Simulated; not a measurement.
# Bi: one candidate of a structure search, part 2 of 4

Where does this trial cell of Bi go when cell and atoms are let free, and does the end survive a random kick?

DFT PBE, scalar-relativistic, plane waves, PAW. Earlier steps stand in the parts before.

## 3. Rough relaxation on the coarse mesh

The input, input.yaml:

```yaml
crystal:
  lattice:
    - [4.58247024, 0.0, 0.0]
    - [-2.29123512, 3.96853564, 0.0]
    - [0.0, 0.0, 4.79629234]
  atoms:
    - { symbol: Bi, position: [0.33333333, 0.66666667, 0.3841969] }
    - { symbol: Bi, position: [0.66666667, 0.33333333, 0.3841969] }
    - { symbol: Bi, position: [0.33333333, 0.66666667, 0.6158031] }
    - { symbol: Bi, position: [0.66666667, 0.33333333, 0.6158031] }
basis:
  ecutwfc: 420
kpoints:
  mp_grid: { grid: [6, 6, 4] }
hamiltonian:
  xc: pbe
scf:
  occupations: { method: gaussian, width: 0.1 }
  lower_state_search: "off"
output:
  forces: true
  stress: true
  eigenvalues: true
relax:
  adjacent_minimum: "off"
  f_tol: 0.04
  max_steps: 70
  cell: { stress_tol: 0.4 }
```

On the command line:

```bash
dft run input.yaml --threads 1 --pin off --max-ram 2560MiB --backend cpu --events-out ev --progress --plain --runs-dir out
```

Output:

```text
Warning: RAYON_NUM_THREADS=1 ignored (pool sized by the plan → 1); use --threads N
Engine: dft, x86_64-unknown-linux-gnu
Pseudopotentials: kind: paw
Pseudopotential: Bi, paw, valence charge 15, recommended cutoff 420 eV (normal), Bi.paw
Functional definition: PBE
  parameter kappa = 0.804
  parameter beta = 0.06672455060314922
  exchange = pbe_x(kappa = kappa, mu = beta*pi^2/3)
  correlation = pbe_c(beta = beta)
Crystal: 4 atoms, lattice volume = 87.224 Å³
Basis set: ecut = 420 eV, 1715 PW (Γ), exchange–correlation on 64×64×72 points (8 copies of the dense FFT grid, shifted against one another)
Bands: 36, of which v1, the nominal top of the filled ones, is band 30 counted from 1 (29 counted from 0)
Symmetry: 24 space group operations
Space group: P6/mmm (ITA 191), of the structure as read, at distance tolerance 4.4e-5 Å
k-points: 21 of 144
Non-local potential: Bi, projectors of the file, l = 0: 2, l = 1: 2, l = 2: 2, l = 3: 2
PAW form: soft (Blöchl's): semilocal exchange-correlation on the pseudo side does not see the compensation charge
PAW one-centre angular grid: Bi, 590 points (default); XC on 64 Gauss nodes
Initial density: superposition of atomic densities (neutral atoms: chi_scale 0, normalization atom), corrected by the library's trained network
Initial wavefunctions: pseudopotential atomic-orbital guess
Functional: x = pbe(κ = 0.804, μ = 0.2195149727645171), c = pbe(β = 0.06672455060314922)
SCF iter   1: F=—  HF=-63302.757893 eV  |F-HF|=—  |Δ(HF+E_count)|=         —  Δρ=3.55e0  dr2=3.03e4  ethr=1.77e-3  ⟨swp⟩=93.0  Hψ=41603  notcnv=18  defer=189
preconditioner: auto → LDOS  [metal: Δε(μ)=0.027 eV  Ē_g=25.648 eV  σ=0.100 eV  W_gap=0.15  n_scr=20 (ndim 8)  ℏωp=26.1 eV  f_vac=0.544  D(μ)=1.63/eV (n_scr^D=8)  β→1.0]
SCF iter   2: F=—  HF=-62227.572484 eV  |F-HF|=—  |Δ(HF+E_count)|=    1.08e3  Δρ=3.08e0  dr2=1.72e4  ethr=1.77e-3  ⟨swp⟩=33.0  Hψ=24389  notcnv=0  defer=119
SCF iter   3: F=—  HF=-50497.592740 eV  |F-HF|=—  |Δ(HF+E_count)|=    1.17e4  Δρ=8.98e-1  dr2=2.10e3  ethr=1.77e-3  ⟨swp⟩=26.3  Hψ=13650  notcnv=0  defer=110
SCF iter   4: F=—  HF=-49422.898388 eV  |F-HF|=—  |Δ(HF+E_count)|=    1.07e3  Δρ=5.90e-1  dr2=5.52e2  ethr=1.77e-3  ⟨swp⟩=18.6  Hψ=8134  notcnv=0  defer=31
SCF iter   5: F=—  HF=-49101.819730 eV  |F-HF|=—  |Δ(HF+E_count)|=    3.21e2  Δρ=2.47e-1  dr2=3.71e1  ethr=1.77e-3  ⟨swp⟩=19.1  Hψ=7929  notcnv=0  defer=38
SCF iter   6: F=—  HF=-49108.996130 eV  |F-HF|=—  |Δ(HF+E_count)|=    7.18e0  Δρ=1.02e-1  dr2=2.11e1  ethr=1.77e-3  ⟨swp⟩=13.4  Hψ=4410  notcnv=0  defer=35
SCF iter   7: F=—  HF=-49102.937788 eV  |F-HF|=—  |Δ(HF+E_count)|=    6.06e0  Δρ=4.32e-2  dr2=2.06e0  ethr=1.77e-3  ⟨swp⟩=9.7  Hψ=2964  notcnv=0  defer=31
SCF iter   8: F=—  HF=-49102.477484 eV  |F-HF|=—  |Δ(HF+E_count)|=   4.60e-1  Δρ=2.11e-2  dr2=4.29e-1  ethr=1.77e-3  ⟨swp⟩=7.5  Hψ=2271  notcnv=0  defer=25
SCF iter   9: F=—  HF=-49102.424901 eV  |F-HF|=—  |Δ(HF+E_count)|=   5.26e-2  Δρ=7.07e-3  dr2=5.92e-2  ethr=7.15e-4  ⟨swp⟩=5.7  Hψ=1877  notcnv=0  defer=25
SCF iter  10: F=—  HF=-49102.419007 eV  |F-HF|=—  |Δ(HF+E_count)|=   5.89e-3  Δρ=1.17e-3  dr2=1.53e-3  ethr=9.87e-5  ⟨swp⟩=4.6  Hψ=2133  notcnv=0  defer=25
SCF iter  11: F=—  HF=-49102.419539 eV  |F-HF|=—  |Δ(HF+E_count)|=   5.32e-4  Δρ=7.08e-4  dr2=1.39e-3  ethr=2.55e-6  ⟨swp⟩=4.9  Hψ=2053  notcnv=0  defer=23
SCF iter  12: F=—  HF=-49102.419166 eV  |F-HF|=—  |Δ(HF+E_count)|=   3.73e-4  Δρ=1.01e-4  dr2=1.17e-5  ethr=2.32e-6  ⟨swp⟩=4.2  Hψ=1563  notcnv=0  defer=23
SCF iter  13: F=—  HF=-49102.419148 eV  |F-HF|=—  |Δ(HF+E_count)|=   1.81e-5  Δρ=2.48e-5  dr2=5.56e-7  ethr=1.95e-8  ⟨swp⟩=4.3  Hψ=1949  notcnv=0  defer=23
SCF iter  14: F=-49102.419148 eV  HF=-49102.419148 eV  |F-HF|=1.26e-8  |Δ(HF+E_count)|=   4.82e-7  Δρ=5.03e-6  dr2=1.75e-8  ethr=1.67e-10  ⟨swp⟩=31.2  Hψ=9047  notcnv=0
SCF 1 converged in 14 iterations: F = -49102.419148 eV  dr2 = 1.75e-8
relax step   1: F+E_penalty+E_count = -49102.41914850 eV  Δ(F+E_penalty+E_count) = +0.000e0 eV  max|allowed force component| = 8.700e2 eV/Å  Δτ_max = 0.0000 Å  P = +1267.279 GPa  Ω = 87.224 Å³  (14 SCF iters, dr2 threshold 1.00e-7 eV, accepted)
Crystal: 4 atoms, lattice volume = 89.307 Å³
Basis set: ecut = 420 eV, 1739 PW (Γ), exchange–correlation on 64×64×72 points (8 copies of the dense FFT grid, shifted against one another)
Initial density: handed on by an earlier stage of this run
Initial wavefunctions: those handed on with the density
SCF iter   1: F=—  HF=-49471.977127 eV  |F-HF|=—  |Δ(HF+E_count)|=         —  Δρ=1.40e-1  dr2=1.12e1  ethr=3.10e-3  ⟨swp⟩=12.3  Hψ=5036  notcnv=0
preconditioner: auto → LDOS  [insulator: Δε(μ)=0.174 eV  Ē_g=9.771 eV  σ=0.100 eV  W_gap=0.64  n_scr=20 (ndim 8)  ℏωp=16.7 eV  f_vac=0.065  D(μ)=1.43/eV (n_scr^D=8)  ε∞_Penn≈3.9  β→1.0]
SCF iter   2: F=—  HF=-49471.920557 eV  |F-HF|=—  |Δ(HF+E_count)|=   5.66e-2  Δρ=8.94e-2  dr2=1.06e1  ethr=3.10e-3  ⟨swp⟩=4.2  Hψ=2580  notcnv=0  defer=26
SCF iter   3: F=—  HF=-49468.296980 eV  |F-HF|=—  |Δ(HF+E_count)|=    3.62e0  Δρ=1.45e-2  dr2=1.49e-1  ethr=3.10e-3  ⟨swp⟩=4.2  Hψ=1912  notcnv=0  defer=29
SCF iter   4: F=—  HF=-49468.283796 eV  |F-HF|=—  |Δ(HF+E_count)|=   1.32e-2  Δρ=3.13e-3  dr2=3.58e-3  ethr=2.49e-4  ⟨swp⟩=2.5  Hψ=1651  notcnv=0  defer=23
SCF iter   5: F=—  HF=-49468.285728 eV  |F-HF|=—  |Δ(HF+E_count)|=   1.93e-3  Δρ=6.64e-4  dr2=3.21e-4  ethr=5.97e-6  ⟨swp⟩=2.0  Hψ=1364  notcnv=0  defer=23
SCF iter   6: F=—  HF=-49468.285699 eV  |F-HF|=—  |Δ(HF+E_count)|=   2.85e-5  Δρ=1.67e-4  dr2=1.44e-5  ethr=5.35e-7  ⟨swp⟩=2.0  Hψ=1371  notcnv=0  defer=23
SCF iter   7: F=—  HF=-49468.285715 eV  |F-HF|=—  |Δ(HF+E_count)|=   1.61e-5  Δρ=2.34e-5  dr2=4.10e-7  ethr=2.41e-8  ⟨swp⟩=2.1  Hψ=1373  notcnv=0  defer=23
SCF iter   8: F=-49468.285716 eV  HF=-49468.285716 eV  |F-HF|=8.11e-9  |Δ(HF+E_count)|=   3.50e-7  Δρ=3.44e-6  dr2=1.94e-8  ethr=6.67e-10  ⟨swp⟩=13.6  Hψ=4358  notcnv=0
SCF 2 converged in 8 iterations: F = -49468.285716 eV  dr2 = 1.94e-8
relax step   2: F+E_penalty+E_count = -49468.28571554 eV  Δ(F+E_penalty+E_count) = -3.659e2 eV  max|allowed force component| = 1.869e2 eV/Å  Δτ_max = 0.1950 Å  P = +425.062 GPa  Ω = 89.307 Å³  energy of the carried Pulay correction = -2.272e-1 eV  (8 SCF iters, dr2 threshold 4.00e-7 eV, accepted)
Crystal: 4 atoms, lattice volume = 93.996 Å³
Basis set: ecut = 420 eV, 1847 PW (Γ), exchange–correlation on 64×64×72 points (8 copies of the dense FFT grid, shifted against one another)
iter 1 solved again at ethr=5.17e-4 eV; its pass at ethr=3.10e-3 eV (dr2=3.10e-1 eV) is discarded
SCF iter   1: F=—  HF=-49510.988445 eV  |F-HF|=—  |Δ(HF+E_count)|=         —  Δρ=1.87e-2  dr2=3.10e-1  ethr=5.17e-4  ⟨swp⟩=1.3  Hψ=5003  notcnv=0
preconditioner: auto → LDOS  [insulator: Δε(μ)=0.263 eV  Ē_g=21.237 eV  σ=0.100 eV  W_gap=0.56  n_scr=22 (ndim 8)  ℏωp=26.5 eV  f_vac=0.071  D(μ)=1.27/eV (n_scr^D=2)  ε∞_Penn≈2.6  β→1.0]
SCF iter   2: F=—  HF=-49511.043255 eV  |F-HF|=—  |Δ(HF+E_count)|=   5.48e-2  Δρ=1.43e-2  dr2=3.43e-1  ethr=5.17e-4  ⟨swp⟩=3.0  Hψ=1717  notcnv=0
SCF iter   3: F=—  HF=-49510.925249 eV  |F-HF|=—  |Δ(HF+E_count)|=   1.18e-1  Δρ=2.99e-3  dr2=8.27e-3  ethr=5.17e-4  ⟨swp⟩=2.7  Hψ=1687  notcnv=0  defer=21
SCF iter   4: F=—  HF=-49510.924425 eV  |F-HF|=—  |Δ(HF+E_count)|=   8.24e-4  Δρ=4.37e-4  dr2=1.38e-4  ethr=1.38e-5  ⟨swp⟩=2.0  Hψ=1369  notcnv=0  defer=21
SCF iter   5: F=—  HF=-49510.924376 eV  |F-HF|=—  |Δ(HF+E_count)|=   4.86e-5  Δρ=8.52e-5  dr2=7.27e-6  ethr=2.29e-7  ⟨swp⟩=2.0  Hψ=1370  notcnv=0  defer=21
SCF iter   6: F=—  HF=-49510.924374 eV  |F-HF|=—  |Δ(HF+E_count)|=   1.78e-6  Δρ=1.82e-5  dr2=4.04e-7  ethr=6.67e-10  ⟨swp⟩=10.8  Hψ=4893  notcnv=0
SCF iter   7: F=-49510.924375 eV  HF=-49510.924375 eV  |F-HF|=6.72e-9  |Δ(HF+E_count)|=   4.02e-7  Δρ=4.14e-6  dr2=3.09e-8  ethr=6.67e-10  ⟨swp⟩=6.2  Hψ=3274  notcnv=0
SCF 3 converged in 7 iterations: F = -49510.924375 eV  dr2 = 3.09e-8
relax step   3: F+E_penalty+E_count = -49510.92437488 eV  Δ(F+E_penalty+E_count) = -4.264e1 eV  max|allowed force component| = 1.156e2 eV/Å  Δτ_max = 0.0322 Å  P = +293.239 GPa  Ω = 93.996 Å³  energy of the carried Pulay correction = -7.192e-1 eV  (7 SCF iters, dr2 threshold 4.00e-7 eV, accepted)
[... from here on, the SCF cycles and remarks between the steps are left out ...]
relax step   4: F+E_penalty+E_count = -49553.34522529 eV  Δ(F+E_penalty+E_count) = -4.242e1 eV  max|allowed force component| = 4.616e1 eV/Å  Δτ_max = 0.0869 Å  P = +152.019 GPa  Ω = 101.482 Å³  energy of the carried Pulay correction = -1.455e0 eV  (7 SCF iters, dr2 threshold 4.00e-7 eV, accepted)
relax step   5: F+E_penalty+E_count = -49568.68232955 eV  Δ(F+E_penalty+E_count) = -1.534e1 eV  max|allowed force component| = 2.284e1 eV/Å  Δτ_max = 0.0536 Å  P = +92.508 GPa  Ω = 110.124 Å³  energy of the carried Pulay correction = -2.235e0 eV  (7 SCF iters, dr2 threshold 4.00e-7 eV, accepted)
relax step   6: F+E_penalty+E_count = -49577.83848780 eV  Δ(F+E_penalty+E_count) = -9.156e0 eV  max|allowed force component| = 1.041e1 eV/Å  Δτ_max = 0.0603 Å  P = +52.449 GPa  Ω = 121.847 Å³  energy of the carried Pulay correction = -3.192e0 eV  (6 SCF iters, dr2 threshold 4.00e-7 eV, accepted)
relax step   7: F+E_penalty+E_count = -49582.21993318 eV  Δ(F+E_penalty+E_count) = -4.381e0 eV  max|allowed force component| = 4.507e0 eV/Å  Δτ_max = 0.0559 Å  P = +26.159 GPa  Ω = 136.305 Å³  energy of the carried Pulay correction = -4.238e0 eV  (7 SCF iters, dr2 threshold 4.00e-7 eV, accepted)
relax step   8: F+E_penalty+E_count = -49583.89543812 eV  Δ(F+E_penalty+E_count) = -1.676e0 eV  max|allowed force component| = 1.924e0 eV/Å  Δτ_max = 0.0691 Å  P = +9.833 GPa  Ω = 151.252 Å³  energy of the carried Pulay correction = -5.190e0 eV  (6 SCF iters, dr2 threshold 4.00e-7 eV, accepted)
relax step   9: F+E_penalty+E_count = -49583.75103831 eV  Δ(F+E_penalty+E_count) = +1.444e-1 eV  max|allowed force component| = 1.532e-1 eV/Å  Δτ_max = 0.0825 Å  P = -2.743 GPa  Ω = 166.542 Å³  energy of the carried Pulay correction = -6.054e0 eV  (7 SCF iters, dr2 threshold 4.00e-7 eV, accepted)
relax step  10: F+E_penalty+E_count = -49584.00900732 eV  Δ(F+E_penalty+E_count) = -2.580e-1 eV  max|allowed force component| = 5.140e-3 eV/Å  Δτ_max = 0.0085 Å  P = -0.971 GPa  Ω = 162.025 Å³  energy of the carried Pulay correction = -5.810e0 eV  (6 SCF iters, dr2 threshold 4.00e-7 eV, accepted)
relax step  11: F+E_penalty+E_count = -49584.00618814 eV  Δ(F+E_penalty+E_count) = +2.819e-3 eV  max|allowed force component| = 5.752e-2 eV/Å  Δτ_max = 0.0036 Å  P = -0.544 GPa  Ω = 162.782 Å³  energy of the carried Pulay correction = -5.851e0 eV  (5 SCF iters, dr2 threshold 4.00e-7 eV, accepted)
relax step  12: F+E_penalty+E_count = -49584.03945361 eV  Δ(F+E_penalty+E_count) = -3.327e-2 eV  max|allowed force component| = 3.546e-3 eV/Å  Δτ_max = 0.0032 Å  P = -0.024 GPa  Ω = 162.208 Å³  energy of the carried Pulay correction = -5.820e0 eV  (4 SCF iters, dr2 threshold 4.00e-7 eV, accepted)
relax step  13: F+E_penalty+E_count = -49585.46816283 eV  Δ(F+E_penalty+E_count) = -1.429e0 eV  max|allowed force component| = 3.278e-3 eV/Å  Δτ_max = 0.0000 Å  P = +3.109 GPa  Ω = 162.208 Å³  stress off target by 9.95e0 GPa  SCF on the basis re-selected at this cell (its energy is not comparable with the rows above)  (7 SCF iters)
relax step  14: F+E_penalty+E_count = -49585.66964827 eV  Δ(F+E_penalty+E_count) = -2.015e-1 eV  max|allowed force component| = 5.544e-4 eV/Å  Δτ_max = 0.0002 Å  P = +2.296 GPa  Ω = 164.253 Å³  energy of the carried Pulay correction = -3.178e-4 eV  (4 SCF iters, dr2 threshold 4.00e-7 eV, accepted)
relax step  15: F+E_penalty+E_count = -49585.78261112 eV  Δ(F+E_penalty+E_count) = -1.130e-1 eV  max|allowed force component| = 6.980e-3 eV/Å  Δτ_max = 0.0011 Å  P = +1.230 GPa  Ω = 168.579 Å³  energy of the carried Pulay correction = -9.837e-4 eV  (5 SCF iters, dr2 threshold 4.00e-7 eV, accepted)
relax step  16: F+E_penalty+E_count = -49585.80156333 eV  Δ(F+E_penalty+E_count) = -1.895e-2 eV  max|allowed force component| = 2.549e-3 eV/Å  Δτ_max = 0.0005 Å  P = +0.439 GPa  Ω = 172.097 Å³  energy of the carried Pulay correction = -1.517e-3 eV  (5 SCF iters, dr2 threshold 4.00e-7 eV, accepted)
relax step  17: F+E_penalty+E_count = -49585.80442845 eV  Δ(F+E_penalty+E_count) = -2.865e-3 eV  max|allowed force component| = 1.391e-3 eV/Å  Δτ_max = 0.0009 Å  P = -0.002 GPa  Ω = 174.196 Å³  energy of the carried Pulay correction = -1.831e-3 eV  (3 SCF iters, dr2 threshold 4.00e-7 eV, accepted)
iter 1 solved again at ethr=8.18e-8 eV; its pass at ethr=3.10e-3 eV (dr2=4.91e-5 eV) is discarded
SCF iter   1: F=—  HF=-49585.790155 eV  |F-HF|=—  |Δ(HF+E_count)|=         —  Δρ=6.08e-4  dr2=2.05e-5  ethr=8.18e-8  ⟨swp⟩=3.6  Hψ=5631  notcnv=0
preconditioner: auto → LDOS  [insulator: Δε(μ)=0.177 eV  Ē_g=19.305 eV  σ=0.100 eV  W_gap=0.79  n_scr=22 (ndim 8)  ℏωp=21.8 eV  f_vac=0.148  D(μ)=1.14/eV (n_scr^D=2)  ε∞_Penn≈2.3  β→1.0]
SCF iter   2: F=—  HF=-49585.806070 eV  |F-HF|=—  |Δ(HF+E_count)|=   1.59e-2  Δρ=3.33e-5  dr2=6.01e-6  ethr=3.42e-8  ⟨swp⟩=2.7  Hψ=1023  notcnv=0
SCF iter   3: F=—  HF=-49585.806025 eV  |F-HF|=—  |Δ(HF+E_count)|=   4.48e-5  Δρ=1.93e-5  dr2=6.87e-7  ethr=1.00e-8  ⟨swp⟩=2.9  Hψ=1410  notcnv=0
SCF iter   4: F=—  HF=-49585.806116 eV  |F-HF|=—  |Δ(HF+E_count)|=   9.02e-5  Δρ=1.25e-5  dr2=6.73e-7  ethr=1.15e-9  ⟨swp⟩=2.1  Hψ=1395  notcnv=0
SCF iter   5: F=-49585.806115 eV  HF=-49585.806115 eV  |F-HF|=8.62e-9  |Δ(HF+E_count)|=   1.14e-7  Δρ=1.26e-6  dr2=2.11e-9  ethr=4.27e-12  ⟨swp⟩=5.8  Hψ=4194  notcnv=0
SCF 18 converged in 5 iterations: F = -49585.806115 eV  dr2 = 2.11e-9
relax step  18: F+E_penalty+E_count = -49585.80611540 eV  Δ(F+E_penalty+E_count) = -1.687e-3 eV  max|allowed force component| = 1.390e-3 eV/Å  Δτ_max = 0.0000 Å  P = -0.002 GPa  Ω = 174.196 Å³  stress off target by 3.33e-3 GPa  SCF on the basis re-selected at this cell (its energy is not comparable with the rows above)  (5 SCF iters)
basis re-selected at this cell: Δ(F+E_penalty+E_count) = -1.687e-3 eV, ΔP = -0.000 GPa vs the last step (what re-selecting the basis moved, of the pressure what is left beyond the Pulay correction that the steps carried, after the strain that the cell walked since its last selection, with what the two solves' SCF thresholds leave and, on support functions, any second-order correction that the steps lacked; it is no measure of the basis error at this ecutwfc). This SCF's stress stands 3.33e-3 GPa from its target on what of the cell is left free (relax.cell.stress_tol is 4.00e-1 GPa) and its largest allowed force component is 1.39e-3 eV/Å (relax.f_tol is 4.00e-2 eV/Å): within both
SCF converged after 5 iterations
Free energy (F): -49585.806115 eV
Harris-Foulkes:  -49585.806115 eV  (|F-HF|=8.62e-9)
Internal energy: -49585.800436 eV  (E = F + TS)
E sigma→0 (E₀):  -49585.803276 eV
Entropy (-TS):   -0.005680 eV (-1.420 meV/atom)
Fermi energy:    7.285757 eV
--- Per-component energies (eV) ---
  E_band       = -589.804785
  E_kinetic    = 1207.544809
  E_local      = -7301.808034  (includes V_loc(G=0)·N_el)
  E_nonlocal   = 2237.368985
  E_hartree    = 2492.669922
  E_xc         = -603.435183
  E_vxc        = -574.592177  (∫ρ·V_xc dr)
  E_paw        = -42652.207152  (= ΣΔE_a)
  E_vpaw       = -1143.657960  (= ΣTr[D̂ρ^β])
  E_aug_tail   = -0.001746  (compensation charges beyond the density's cutoff)
  E_ewald      = -4965.932037
  E_smearing   = -0.005680  (= −TS)
  E_closure    = -0.000000  (closes the sum)
  Σ components = -49585.806115   (vs F -49585.806115, Δ=0.00e0)
--- Forces (eV/Å), atoms counted from 1 ---
  atom   1  Bi     0.00000000     0.00000000     0.00138987
  atom   2  Bi     0.00000000    -0.00000000     0.00138987
  atom   3  Bi     0.00000000     0.00000000    -0.00138987
  atom   4  Bi     0.00000000    -0.00000000    -0.00138987
  max |Σ_I F_I| component: 5.92e-16 eV/Å
--- Stress (GPa, compression-positive) ---
       -0.003329       0.000000      -0.000000
        0.000000      -0.003329       0.000000
       -0.000000       0.000000      -0.000411
  P = ⅓ Tr σ = -0.0024 GPa (-0.024 kbar)
--- Band table (eV; the first three rows and the last of 21) ---
  k-point 0: bands = ["-15.7632", "-15.6512", "-15.6512", "-15.6500", "-15.6500", "-15.6440", "-15.6440", "-15.6191", "-15.5759", "-15.5759", "-15.5623", "-15.5600", "-15.5600", "-15.5293", "-15.5293", "-15.5227", "-15.5227", "-15.4996", "-15.4996", "-15.3948", "-5.5121", "-3.9509", "-2.1749", "-0.6052", "2.7301", "4.2347", "4.2347", "5.7702", "5.7702", "5.9360", "7.6765", "7.6765", "9.5302", "9.5302", "9.9835", "10.6291"]
  k-point 1: bands = ["-15.7338", "-15.6503", "-15.6503", "-15.6459", "-15.6459", "-15.6385", "-15.6385", "-15.5917", "-15.5868", "-15.5868", "-15.5866", "-15.5513", "-15.5513", "-15.5285", "-15.5285", "-15.5235", "-15.5235", "-15.5083", "-15.5083", "-15.4279", "-5.3443", "-4.2706", "-2.0103", "-0.9351", "3.5277", "4.4109", "4.4109", "5.4747", "5.4747", "6.7879", "7.8670", "7.8670", "8.0993", "9.1194", "9.1194", "10.9621"]
  k-point 2: bands = ["-15.6630", "-15.6625", "-15.6479", "-15.6479", "-15.6479", "-15.6479", "-15.6129", "-15.6129", "-15.6127", "-15.6127", "-15.5313", "-15.5313", "-15.5312", "-15.5312", "-15.5247", "-15.5247", "-15.5246", "-15.5246", "-15.5078", "-15.5073", "-4.8773", "-4.8749", "-1.5480", "-1.5455", "4.8870", "4.8870", "4.8889", "4.8889", "5.5204", "5.5240", "8.4004", "8.4004", "8.4023", "8.4023", "8.8999", "8.9048"]
  k-point 20: bands = ["-15.7365", "-15.7365", "-15.6688", "-15.6688", "-15.6686", "-15.6686", "-15.6228", "-15.6226", "-15.5721", "-15.5721", "-15.5719", "-15.5719", "-15.5206", "-15.5205", "-15.5025", "-15.5025", "-15.5022", "-15.5022", "-15.4313", "-15.4313", "-3.5737", "-3.5737", "-3.5713", "-3.5713", "3.6648", "3.6667", "6.8639", "6.8639", "6.8679", "6.8679", "7.5026", "7.5026", "7.5047", "7.5047", "11.5360", "11.5366"]
--- Relaxed structure (16 steps of the walk, 16 accepted, 2 SCFs on fresh bases) ---
  F+E_penalty+E_count = -49585.80611540 eV   max|allowed force component| = 1.390e-3 eV/Å   (the final SCF, on the basis selected at the relaxed cell)
  cell:  # Å, volume = 174.1963 Å³
    - [5.474042244128706, 0.0, 0.0]
    - [-2.737021122064353, 4.740659644804638, 0.0]
    - [0.0, 0.0, 6.712620980040914]
  atoms:
    - { symbol: Bi, position: [0.33333333333333326, 0.6666666666666665, 0.24993825922133697] }
    - { symbol: Bi, position: [0.6666666666666665, 0.33333333333333326, 0.24993825922133697] }
    - { symbol: Bi, position: [0.33333333333333326, 0.6666666666666665, 0.7500617407786629] }
    - { symbol: Bi, position: [0.6666666666666665, 0.33333333333333326, 0.7500617407786629] }
```

Run time: 3.6 min. Hardware: 1 thread of Intel Xeon at 2.50GHz (Skylake/Cascade Lake), shared host; peak memory 0.48 GiB.

Step by step:

| step | E - E(step 1) (eV/cell) | largest force component (eV/Å) | pressure (GPa) | volume (Å³) |
| --- | --- | --- | --- | --- |
| 1 | 0.0000 | 869.9679 | 1267.28 | 87.22 |
| 2 | -365.8666 | 186.8955 | 425.06 | 89.31 |
| 3 | -408.5052 | 115.6162 | 293.24 | 94.00 |
| 4 | -450.9261 | 46.1610 | 152.02 | 101.48 |
| 5 | -466.2632 | 22.8448 | 92.51 | 110.12 |
| 6 | -475.4193 | 10.4122 | 52.45 | 121.85 |
| 7 | -479.8008 | 4.5074 | 26.16 | 136.30 |
| 8 | -481.4763 | 1.9241 | 9.83 | 151.25 |
| 9 | -481.3319 | 0.1532 | -2.74 | 166.54 |
| 10 | -481.5899 | 0.0051 | -0.97 | 162.02 |
| 11 | -481.5870 | 0.0575 | -0.54 | 162.78 |
| 12 | -481.6203 | 0.0035 | -0.02 | 162.21 |
| 13 | -483.0490 | 0.0033 | 3.11 | 162.21 |
| 14 | -483.2505 | 0.0006 | 2.30 | 164.25 |
| 15 | -483.3635 | 0.0070 | 1.23 | 168.58 |
| 16 | -483.3824 | 0.0025 | 0.44 | 172.10 |
| 17 | -483.3853 | 0.0014 | 0.00 | 174.20 |
| 18 | -483.3870 | 0.0014 | 0.00 | 174.20 |

Step 1 is the start. Steps 13, 18 each repeat the geometry before them on a plane-wave basis chosen anew, so the energy can jump there without any move. The walk judges its steps with a correction for the finite basis (Pulay term) that this column leaves out, so accepted steps can climb here and lower ones be refused.

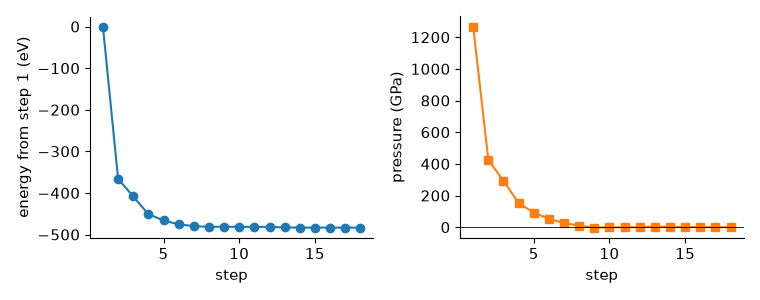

Energy and pressure along the relaxation.

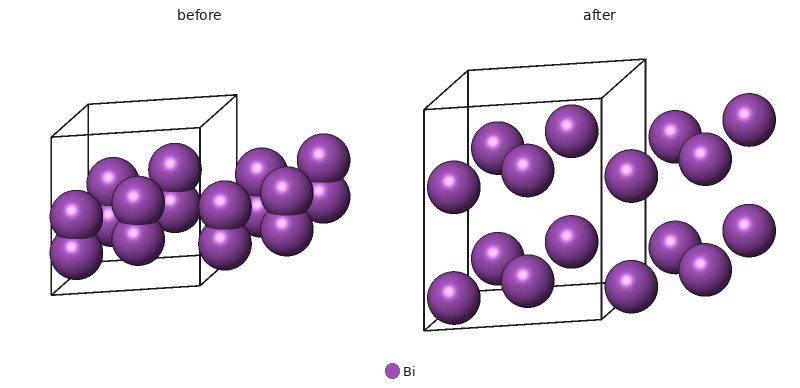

The structure before (left) and after (right) the relaxation, drawn at the same scale.

|  | before | after | change |
| --- | --- | --- | --- |
| a (Å) | 4.582 | 5.474 | +19.5 % |
| b (Å) | 4.582 | 5.474 | +19.5 % |
| c (Å) | 4.796 | 6.713 | +40.0 % |
| volume (Å³/atom) | 21.81 | 43.55 | +99.7 % |
| shortest distance (Å) | 1.111 | 3.160 | +184.5 % |
| space group (0.01 Å) | P6/mmm | P6/mmm | same |

Forces and stress were held to the start's 24 operations: a distortion of lower symmetry was not tested.

[end of part 2 of 4]
